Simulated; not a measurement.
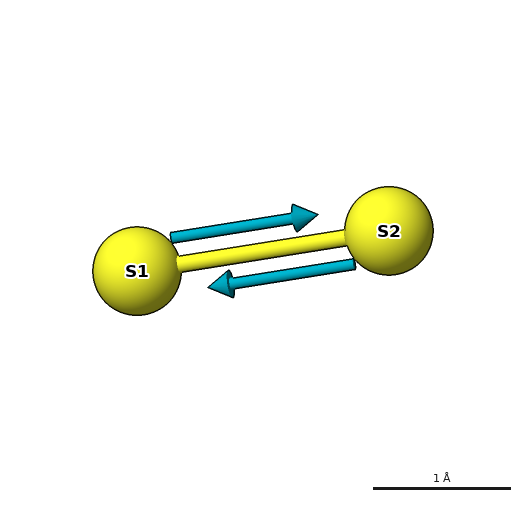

Arrows show the forces on the atoms, 2 Å of arrow for 1 eV/Å; forces under a tenth of the largest aren't drawn. The species is neutral and a spin triplet. Level of theory: U-MP2 (10 frozen)/cc-pV(T+d)Z.

### Along which bond is the force strongest?

S1–S2, now 1.920 Å: the forces pull its atoms together, so a first step downhill shortens it.

List the force components in the frame of the picture (x right, y up, z towards the viewer), in eV/Å.

| atom | Fx | Fy | Fz |
| --- | --- | --- | --- |
| S1 | 0.54 | 0.09 | 0.14 |
| S2 | −0.54 | −0.09 | −0.14 |
